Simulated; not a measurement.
# Molecular dynamics of SnH₃Cl₂O₃ (part 1 of 3)

System: SnH₃Cl₂O₃, multiplicity 2.
Method: UKS PBE/def2-SVP.

It belongs to a series of runs on one base structure; here: dynamics from the highest image of the converged band.

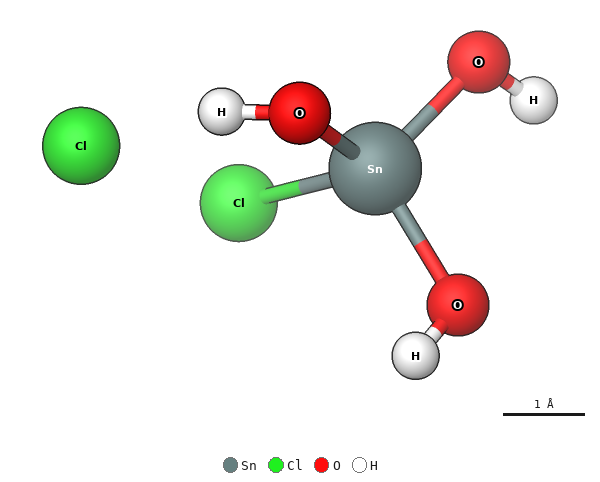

**Figure 1.** The starting structure (ball-and-stick view, seen at a tilt). Sticks mark near contacts. Bond lengths as drawn: Cl–Sn 2.45 Å, H–O 0.98 to 1.00 Å and O–Sn 1.97 to 1.99 Å.

The input
```yaml
crystal:
  periodic: [false, false, false]
  atoms:
    - { symbol: Sn, position_ang: [-0.291599, -0.022821, 0.15877] }
    - { symbol: Cl, position_ang: [-1.031877, -0.204506, 2.484587] }
    - { symbol: O, position_ang: [1.673685, -0.181295, 0.148131] }
    - { symbol: H, position_ang: [1.931299, -0.301436, 1.102168] }
    - { symbol: O, position_ang: [-0.906115, 1.733763, -0.52538] }
    - { symbol: H, position_ang: [-1.826977, 1.646099, -0.846655] }
    - { symbol: O, position_ang: [-1.286817, -1.399999, -0.88033] }
    - { symbol: H, position_ang: [-0.890369, -2.281167, -0.723831] }
    - { symbol: Cl, position_ang: [1.536469, -0.637138, 3.259739] }
magnetization:
  spin_polarized: true
  initial_magnetization: 1
basis:
  gaussian: { orbitals: def2-SVP }
hamiltonian:
  xc: pbe
md:
  timestep: 0.5
  n_steps: 200
  ensemble: nve
  temperature: 300.0
  initial_velocities: maxwell_boltzmann
  seed: 11351
```

Run on 4 threads of Arm Neoverse V2, 24 GiB of memory available, shared host.

Command:
```bash
dft run input.yaml --threads 4 --pin off --max-ram 5120MiB --backend cpu --events-out ev --progress --plain --runs-dir out
```

Output
```
Engine: dft, aarch64-unknown-linux-gnu
Functional definition: PBE
  parameter kappa = 0.804
  parameter beta = 0.06672455060314922
  exchange = pbe_x(kappa = kappa, mu = beta*pi^2/3)
  correlation = pbe_c(beta = beta)
1284 factors; their error is unknown
mean field evaluation 1: about -37020.5592 eV, gradient 6.8e1 eV
mean field evaluation 2: about -36870.7836 eV, gradient 1.8e2 eV
mean field evaluation 4: about -37019.4958 eV, gradient 5.3e1 eV
mean field evaluation 8: about -37038.1041 eV, gradient 2.4e0 eV
mean field evaluation 16: about -37038.0864 eV, gradient 3.5e-3 eV
mean field evaluation 32: about -37037.9282 eV, gradient 1.9e0 eV
mean field -37038.08641510 eV, -1361.1245704382 hartree, gradient 3.4e-5 eV, S^2 0.751372; 6 other end points of the search recorded, 0 dependent functions left out
the calculation of the forces begins
reference -37038.08645515 eV, -1361.1245719100 hartree; 42, 41 occupied and 77, 78 virtual orbitals, 1284 factors
md step     0: t =     0.00 fs  T =   300.0 K  F+E_penalty+E_count = -37038.08641510 eV  E_kin = 0.271446 eV  conserved = -37037.81496910 eV  (124 SCF iters)
these checks for a lower state are left out or cut short: starts, cluster_reference, orbital_swaps, neighbouring_geometries, increment
1284 factors; their error is unknown
mean field -37038.06971020 eV, -1361.1239565444 hartree, gradient 2.4e-5 eV, S^2 0.751370; 0 other end points of the search recorded, 0 dependent functions left out
the calculation of the forces begins
reference -37038.06975018 eV, -1361.1239580137 hartree; 42, 41 occupied and 77, 78 virtual orbitals, 1284 factors
md step     1: t =     0.50 fs  T =   281.8 K  F+E_penalty+E_count = -37038.06971020 eV  E_kin = 0.255004 eV  conserved = -37037.81470626 eV  (33 SCF iters)
[... from here on the SCF iterations and repeated set-up lines of each step are left out, up to the last step ...]
md step     2: t =     1.00 fs  T =   235.0 K  F+E_penalty+E_count = -37038.02603090 eV  E_kin = 0.212677 eV  conserved = -37037.81335398 eV  (34 SCF iters)
md step     3: t =     1.50 fs  T =   182.8 K  F+E_penalty+E_count = -37037.97695049 eV  E_kin = 0.165398 eV  conserved = -37037.81155266 eV  (32 SCF iters)
md step     4: t =     2.00 fs  T =   154.0 K  F+E_penalty+E_count = -37037.94993715 eV  E_kin = 0.139369 eV  conserved = -37037.81056857 eV  (35 SCF iters)
md step     5: t =     2.50 fs  T =   164.2 K  F+E_penalty+E_count = -37037.95974752 eV  E_kin = 0.148567 eV  conserved = -37037.81118044 eV  (33 SCF iters)
md step     6: t =     3.00 fs  T =   203.8 K  F+E_penalty+E_count = -37037.99728174 eV  E_kin = 0.184430 eV  conserved = -37037.81285168 eV  (34 SCF iters)
md step     7: t =     3.50 fs  T =   246.3 K  F+E_penalty+E_count = -37038.03718123 eV  E_kin = 0.222837 eV  conserved = -37037.81434425 eV  (34 SCF iters)
md step     8: t =     4.00 fs  T =   266.4 K  F+E_penalty+E_count = -37038.05590249 eV  E_kin = 0.241037 eV  conserved = -37037.81486579 eV  (32 SCF iters)
md step     9: t =     4.50 fs  T =   253.8 K  F+E_penalty+E_count = -37038.04410415 eV  E_kin = 0.229685 eV  conserved = -37037.81441941 eV  (32 SCF iters)
md step    10: t =     5.00 fs  T =   214.4 K  F+E_penalty+E_count = -37038.00746498 eV  E_kin = 0.194026 eV  conserved = -37037.81343893 eV  (32 SCF iters)
md step    11: t =     5.50 fs  T =   163.7 K  F+E_penalty+E_count = -37037.96052055 eV  E_kin = 0.148134 eV  conserved = -37037.81238663 eV  (33 SCF iters)
md step    12: t =     6.00 fs  T =   119.3 K  F+E_penalty+E_count = -37037.91949708 eV  E_kin = 0.107914 eV  conserved = -37037.81158262 eV  (32 SCF iters)
md step    13: t =     6.50 fs  T =    94.9 K  F+E_penalty+E_count = -37037.89703899 eV  E_kin = 0.085838 eV  conserved = -37037.81120131 eV  (32 SCF iters)
md step    14: t =     7.00 fs  T =    97.1 K  F+E_penalty+E_count = -37037.89918873 eV  E_kin = 0.087874 eV  conserved = -37037.81131510 eV  (32 SCF iters)
md step    15: t =     7.50 fs  T =   124.0 K  F+E_penalty+E_count = -37037.92411325 eV  E_kin = 0.112194 eV  conserved = -37037.81191877 eV  (32 SCF iters)
md step    16: t =     8.00 fs  T =   165.1 K  F+E_penalty+E_count = -37037.96226650 eV  E_kin = 0.149357 eV  conserved = -37037.81290951 eV  (32 SCF iters)
md step    17: t =     8.50 fs  T =   203.6 K  F+E_penalty+E_count = -37037.99828627 eV  E_kin = 0.184258 eV  conserved = -37037.81402819 eV  (32 SCF iters)
md step    18: t =     9.00 fs  T =   221.7 K  F+E_penalty+E_count = -37038.01541217 eV  E_kin = 0.200598 eV  conserved = -37037.81481456 eV  (32 SCF iters)
md step    19: t =     9.50 fs  T =   207.8 K  F+E_penalty+E_count = -37038.00278526 eV  E_kin = 0.188066 eV  conserved = -37037.81471937 eV  (32 SCF iters)
md step    20: t =    10.00 fs  T =   165.8 K  F+E_penalty+E_count = -37037.96351698 eV  E_kin = 0.150008 eV  conserved = -37037.81350923 eV  (32 SCF iters)
md step    21: t =    10.50 fs  T =   116.7 K  F+E_penalty+E_count = -37037.91732507 eV  E_kin = 0.105556 eV  conserved = -37037.81176898 eV  (32 SCF iters)
md step    22: t =    11.00 fs  T =    88.7 K  F+E_penalty+E_count = -37037.89104006 eV  E_kin = 0.080293 eV  conserved = -37037.81074668 eV  (32 SCF iters)
md step    23: t =    11.50 fs  T =    98.3 K  F+E_penalty+E_count = -37037.90019750 eV  E_kin = 0.088973 eV  conserved = -37037.81122452 eV  (33 SCF iters)
md step    24: t =    12.00 fs  T =   138.2 K  F+E_penalty+E_count = -37037.93774600 eV  E_kin = 0.125038 eV  conserved = -37037.81270819 eV  (32 SCF iters)
md step    25: t =    12.50 fs  T =   184.5 K  F+E_penalty+E_count = -37037.98096133 eV  E_kin = 0.166895 eV  conserved = -37037.81406639 eV  (32 SCF iters)
md step    26: t =    13.00 fs  T =   213.8 K  F+E_penalty+E_count = -37038.00803891 eV  E_kin = 0.193438 eV  conserved = -37037.81460137 eV  (32 SCF iters)
md step    27: t =    13.50 fs  T =   215.4 K  F+E_penalty+E_count = -37038.00920305 eV  E_kin = 0.194898 eV  conserved = -37037.81430515 eV  (32 SCF iters)
md step    28: t =    14.00 fs  T =   192.5 K  F+E_penalty+E_count = -37037.98768707 eV  E_kin = 0.174169 eV  conserved = -37037.81351785 eV  (32 SCF iters)
md step    29: t =    14.50 fs  T =   157.3 K  F+E_penalty+E_count = -37037.95492181 eV  E_kin = 0.142311 eV  conserved = -37037.81261077 eV  (32 SCF iters)
md step    30: t =    15.00 fs  T =   124.7 K  F+E_penalty+E_count = -37037.92473775 eV  E_kin = 0.112873 eV  conserved = -37037.81186484 eV  (32 SCF iters)
md step    31: t =    15.50 fs  T =   107.5 K  F+E_penalty+E_count = -37037.90874686 eV  E_kin = 0.097289 eV  conserved = -37037.81145785 eV  (32 SCF iters)
md step    32: t =    16.00 fs  T =   112.5 K  F+E_penalty+E_count = -37037.91331520 eV  E_kin = 0.101832 eV  conserved = -37037.81148339 eV  (33 SCF iters)
md step    33: t =    16.50 fs  T =   139.3 K  F+E_penalty+E_count = -37037.93797076 eV  E_kin = 0.126013 eV  conserved = -37037.81195812 eV  (32 SCF iters)
md step    34: t =    17.00 fs  T =   179.5 K  F+E_penalty+E_count = -37037.97519265 eV  E_kin = 0.162393 eV  conserved = -37037.81280000 eV  (32 SCF iters)
md step    35: t =    17.50 fs  T =   219.0 K  F+E_penalty+E_count = -37038.01191510 eV  E_kin = 0.198136 eV  conserved = -37037.81377917 eV  (32 SCF iters)
md step    36: t =    18.00 fs  T =   241.9 K  F+E_penalty+E_count = -37038.03340185 eV  E_kin = 0.218915 eV  conserved = -37037.81448709 eV  (32 SCF iters)
md step    37: t =    18.50 fs  T =   237.9 K  F+E_penalty+E_count = -37038.02969423 eV  E_kin = 0.215251 eV  conserved = -37037.81444291 eV  (32 SCF iters)
md step    38: t =    19.00 fs  T =   209.1 K  F+E_penalty+E_count = -37038.00265954 eV  E_kin = 0.189207 eV  conserved = -37037.81345301 eV  (32 SCF iters)
md step    39: t =    19.50 fs  T =   172.6 K  F+E_penalty+E_count = -37037.96819898 eV  E_kin = 0.156167 eV  conserved = -37037.81203182 eV  (32 SCF iters)
md step    40: t =    20.00 fs  T =   151.2 K  F+E_penalty+E_count = -37037.94803416 eV  E_kin = 0.136796 eV  conserved = -37037.81123780 eV  (32 SCF iters)
md step    41: t =    20.50 fs  T =   157.5 K  F+E_penalty+E_count = -37037.95421783 eV  E_kin = 0.142527 eV  conserved = -37037.81169130 eV  (30 SCF iters)
md step    42: t =    21.00 fs  T =   184.9 K  F+E_penalty+E_count = -37037.98023486 eV  E_kin = 0.167326 eV  conserved = -37037.81290868 eV  (32 SCF iters)
md step    43: t =    21.50 fs  T =   214.2 K  F+E_penalty+E_count = -37038.00771189 eV  E_kin = 0.193795 eV  conserved = -37037.81391702 eV  (32 SCF iters)
md step    44: t =    22.00 fs  T =   228.0 K  F+E_penalty+E_count = -37038.02053252 eV  E_kin = 0.206326 eV  conserved = -37037.81420629 eV  (32 SCF iters)
md step    45: t =    22.50 fs  T =   220.1 K  F+E_penalty+E_count = -37038.01299853 eV  E_kin = 0.199117 eV  conserved = -37037.81388190 eV  (32 SCF iters)
md step    46: t =    23.00 fs  T =   194.3 K  F+E_penalty+E_count = -37037.98903337 eV  E_kin = 0.175765 eV  conserved = -37037.81326877 eV  (32 SCF iters)
md step    47: t =    23.50 fs  T =   160.2 K  F+E_penalty+E_count = -37037.95756972 eV  E_kin = 0.144949 eV  conserved = -37037.81262119 eV  (32 SCF iters)
md step    48: t =    24.00 fs  T =   128.7 K  F+E_penalty+E_count = -37037.92850112 eV  E_kin = 0.116412 eV  conserved = -37037.81208880 eV  (32 SCF iters)
md step    49: t =    24.50 fs  T =   108.7 K  F+E_penalty+E_count = -37037.91008874 eV  E_kin = 0.098317 eV  conserved = -37037.81177192 eV  (31 SCF iters)
md step    50: t =    25.00 fs  T =   105.5 K  F+E_penalty+E_count = -37037.90720014 eV  E_kin = 0.095448 eV  conserved = -37037.81175193 eV  (31 SCF iters)
md step    51: t =    25.50 fs  T =   119.3 K  F+E_penalty+E_count = -37037.91998616 eV  E_kin = 0.107909 eV  conserved = -37037.81207696 eV  (32 SCF iters)
md step    52: t =    26.00 fs  T =   144.2 K  F+E_penalty+E_count = -37037.94321015 eV  E_kin = 0.130488 eV  conserved = -37037.81272232 eV  (32 SCF iters)
md step    53: t =    26.50 fs  T =   169.4 K  F+E_penalty+E_count = -37037.96684237 eV  E_kin = 0.153307 eV  conserved = -37037.81353548 eV  (32 SCF iters)
md step    54: t =    27.00 fs  T =   181.8 K  F+E_penalty+E_count = -37037.97871177 eV  E_kin = 0.164518 eV  conserved = -37037.81419408 eV  (32 SCF iters)
md step    55: t =    27.50 fs  T =   171.8 K  F+E_penalty+E_count = -37037.96966820 eV  E_kin = 0.155406 eV  conserved = -37037.81426203 eV  (32 SCF iters)
md step    56: t =    28.00 fs  T =   139.9 K  F+E_penalty+E_count = -37037.94008198 eV  E_kin = 0.126620 eV  conserved = -37037.81346173 eV  (32 SCF iters)
md step    57: t =    28.50 fs  T =   100.9 K  F+E_penalty+E_count = -37037.90338945 eV  E_kin = 0.091289 eV  conserved = -37037.81210090 eV  (32 SCF iters)
md step    58: t =    29.00 fs  T =    76.9 K  F+E_penalty+E_count = -37037.88075128 eV  E_kin = 0.069609 eV  conserved = -37037.81114272 eV  (30 SCF iters)
md step    59: t =    29.50 fs  T =    83.2 K  F+E_penalty+E_count = -37037.88666961 eV  E_kin = 0.075246 eV  conserved = -37037.81142382 eV  (31 SCF iters)
md step    60: t =    30.00 fs  T =   115.3 K  F+E_penalty+E_count = -37037.91701953 eV  E_kin = 0.104296 eV  conserved = -37037.81272317 eV  (30 SCF iters)
md step    61: t =    30.50 fs  T =   152.8 K  F+E_penalty+E_count = -37037.95221253 eV  E_kin = 0.138223 eV  conserved = -37037.81398995 eV  (31 SCF iters)
md step    62: t =    31.00 fs  T =   174.6 K  F+E_penalty+E_count = -37037.97237188 eV  E_kin = 0.157949 eV  conserved = -37037.81442319 eV  (31 SCF iters)
md step    63: t =    31.50 fs  T =   171.9 K  F+E_penalty+E_count = -37037.96954304 eV  E_kin = 0.155534 eV  conserved = -37037.81400893 eV  (31 SCF iters)
md step    64: t =    32.00 fs  T =   149.8 K  F+E_penalty+E_count = -37037.94871378 eV  E_kin = 0.135505 eV  conserved = -37037.81320893 eV  (31 SCF iters)
md step    65: t =    32.50 fs  T =   120.4 K  F+E_penalty+E_count = -37037.92139166 eV  E_kin = 0.108926 eV  conserved = -37037.81246550 eV  (31 SCF iters)
md step    66: t =    33.00 fs  T =    96.0 K  F+E_penalty+E_count = -37037.89886903 eV  E_kin = 0.086885 eV  conserved = -37037.81198373 eV  (31 SCF iters)
md step    67: t =    33.50 fs  T =    85.0 K  F+E_penalty+E_count = -37037.88872644 eV  E_kin = 0.076941 eV  conserved = -37037.81178523 eV  (31 SCF iters)
md step    68: t =    34.00 fs  T =    90.9 K  F+E_penalty+E_count = -37037.89412331 eV  E_kin = 0.082281 eV  conserved = -37037.81184238 eV  (30 SCF iters)
md step    69: t =    34.50 fs  T =   112.6 K  F+E_penalty+E_count = -37037.91404555 eV  E_kin = 0.101897 eV  conserved = -37037.81214886 eV  (31 SCF iters)
md step    70: t =    35.00 fs  T =   144.5 K  F+E_penalty+E_count = -37037.94345598 eV  E_kin = 0.130756 eV  conserved = -37037.81270009 eV  (32 SCF iters)
md step    71: t =    35.50 fs  T =   177.0 K  F+E_penalty+E_count = -37037.97359620 eV  E_kin = 0.160178 eV  conserved = -37037.81341821 eV  (32 SCF iters)
md step    72: t =    36.00 fs  T =   198.3 K  F+E_penalty+E_count = -37037.99349944 eV  E_kin = 0.179424 eV  conserved = -37037.81407537 eV  (32 SCF iters)
md step    73: t =    36.50 fs  T =   198.3 K  F+E_penalty+E_count = -37037.99374745 eV  E_kin = 0.179458 eV  conserved = -37037.81428928 eV  (32 SCF iters)
md step    74: t =    37.00 fs  T =   175.3 K  F+E_penalty+E_count = -37037.97227752 eV  E_kin = 0.158571 eV  conserved = -37037.81370661 eV  (108 SCF iters)
md step    75: t =    37.50 fs  T =   140.1 K  F+E_penalty+E_count = -37037.93920384 eV  E_kin = 0.126792 eV  conserved = -37037.81241145 eV  (32 SCF iters)
md step    76: t =    38.00 fs  T =   114.4 K  F+E_penalty+E_count = -37037.91474274 eV  E_kin = 0.103534 eV  conserved = -37037.81120833 eV  (32 SCF iters)
md step    77: t =    38.50 fs  T =   116.9 K  F+E_penalty+E_count = -37037.91692865 eV  E_kin = 0.105798 eV  conserved = -37037.81113041 eV  (30 SCF iters)
md step    78: t =    39.00 fs  T =   148.6 K  F+E_penalty+E_count = -37037.94679638 eV  E_kin = 0.134437 eV  conserved = -37037.81235954 eV  (31 SCF iters)
md step    79: t =    39.50 fs  T =   190.1 K  F+E_penalty+E_count = -37037.98595630 eV  E_kin = 0.172007 eV  conserved = -37037.81394941 eV  (31 SCF iters)
md step    80: t =    40.00 fs  T =   216.0 K  F+E_penalty+E_count = -37038.01020071 eV  E_kin = 0.195402 eV  conserved = -37037.81479837 eV  (31 SCF iters)
md step    81: t =    40.50 fs  T =   211.4 K  F+E_penalty+E_count = -37038.00581168 eV  E_kin = 0.191261 eV  conserved = -37037.81455093 eV  (32 SCF iters)
md step    82: t =    41.00 fs  T =   179.0 K  F+E_penalty+E_count = -37037.97550715 eV  E_kin = 0.161929 eV  conserved = -37037.81357775 eV  (31 SCF iters)
md step    83: t =    41.50 fs  T =   133.7 K  F+E_penalty+E_count = -37037.93347306 eV  E_kin = 0.120990 eV  conserved = -37037.81248327 eV  (31 SCF iters)
md step    84: t =    42.00 fs  T =    93.5 K  F+E_penalty+E_count = -37037.89634374 eV  E_kin = 0.084628 eV  conserved = -37037.81171593 eV  (31 SCF iters)
md step    85: t =    42.50 fs  T =    71.5 K  F+E_penalty+E_count = -37037.87612552 eV  E_kin = 0.064685 eV  conserved = -37037.81144036 eV  (31 SCF iters)
md step    86: t =    43.00 fs  T =    72.6 K  F+E_penalty+E_count = -37037.87729505 eV  E_kin = 0.065686 eV  conserved = -37037.81160952 eV  (30 SCF iters)
md step    87: t =    43.50 fs  T =    94.1 K  F+E_penalty+E_count = -37037.89722077 eV  E_kin = 0.085113 eV  conserved = -37037.81210769 eV  (31 SCF iters)
md step    88: t =    44.00 fs  T =   127.2 K  F+E_penalty+E_count = -37037.92789390 eV  E_kin = 0.115060 eV  conserved = -37037.81283354 eV  (32 SCF iters)
md step    89: t =    44.50 fs  T =   159.2 K  F+E_penalty+E_count = -37037.95773089 eV  E_kin = 0.144060 eV  conserved = -37037.81367066 eV  (32 SCF iters)
md step    90: t =    45.00 fs  T =   176.2 K  F+E_penalty+E_count = -37037.97379455 eV  E_kin = 0.159404 eV  conserved = -37037.81439060 eV  (32 SCF iters)
md step    91: t =    45.50 fs  T =   167.0 K  F+E_penalty+E_count = -37037.96570527 eV  E_kin = 0.151102 eV  conserved = -37037.81460293 eV  (32 SCF iters)
md step    92: t =    46.00 fs  T =   130.1 K  F+E_penalty+E_count = -37037.93166592 eV  E_kin = 0.117750 eV  conserved = -37037.81391622 eV  (32 SCF iters)
md step    93: t =    46.50 fs  T =    78.9 K  F+E_penalty+E_count = -37037.88382198 eV  E_kin = 0.071432 eV  conserved = -37037.81238952 eV  (32 SCF iters)
md step    94: t =    47.00 fs  T =    39.2 K  F+E_penalty+E_count = -37037.84635738 eV  E_kin = 0.035452 eV  conserved = -37037.81090530 eV  (32 SCF iters)
md step    95: t =    47.50 fs  T =    34.4 K  F+E_penalty+E_count = -37037.84181406 eV  E_kin = 0.031142 eV  conserved = -37037.81067217 eV  (32 SCF iters)
md step    96: t =    48.00 fs  T =    68.1 K  F+E_penalty+E_count = -37037.87358973 eV  E_kin = 0.061614 eV  conserved = -37037.81197577 eV  (32 SCF iters)
md step    97: t =    48.50 fs  T =   119.5 K  F+E_penalty+E_count = -37037.92196256 eV  E_kin = 0.108161 eV  conserved = -37037.81380140 eV  (32 SCF iters)
md step    98: t =    49.00 fs  T =   158.9 K  F+E_penalty+E_count = -37037.95869179 eV  E_kin = 0.143775 eV  conserved = -37037.81491721 eV  (32 SCF iters)
md step    99: t =    49.50 fs  T =   166.4 K  F+E_penalty+E_count = -37037.96542259 eV  E_kin = 0.150549 eV  conserved = -37037.81487328 eV  (32 SCF iters)
md step   100: t =    50.00 fs  T =   140.8 K  F+E_penalty+E_count = -37037.94132724 eV  E_kin = 0.127364 eV  conserved = -37037.81396326 eV  (32 SCF iters)
md step   101: t =    50.50 fs  T =    95.8 K  F+E_penalty+E_count = -37037.89941863 eV  E_kin = 0.086680 eV  conserved = -37037.81273875 eV  (32 SCF iters)
md step   102: t =    51.00 fs  T =    51.5 K  F+E_penalty+E_count = -37037.85824997 eV  E_kin = 0.046561 eV  conserved = -37037.81168870 eV  (32 SCF iters)
md step   103: t =    51.50 fs  T =    25.4 K  F+E_penalty+E_count = -37037.83411149 eV  E_kin = 0.022981 eV  conserved = -37037.81113034 eV  (32 SCF iters)
md step   104: t =    52.00 fs  T =    27.2 K  F+E_penalty+E_count = -37037.83580280 eV  E_kin = 0.024622 eV  conserved = -37037.81118069 eV  (30 SCF iters)
md step   105: t =    52.50 fs  T =    56.2 K  F+E_penalty+E_count = -37037.86259458 eV  E_kin = 0.050820 eV  conserved = -37037.81177473 eV  (32 SCF iters)
```

Time and hardware: the PBE/def2-SVP dynamics run behind this (9 atoms in its input) took 5.8 min of wall time on 4 threads of Arm Neoverse V2. The machine was shared, so the time is rough. The program was a development build.
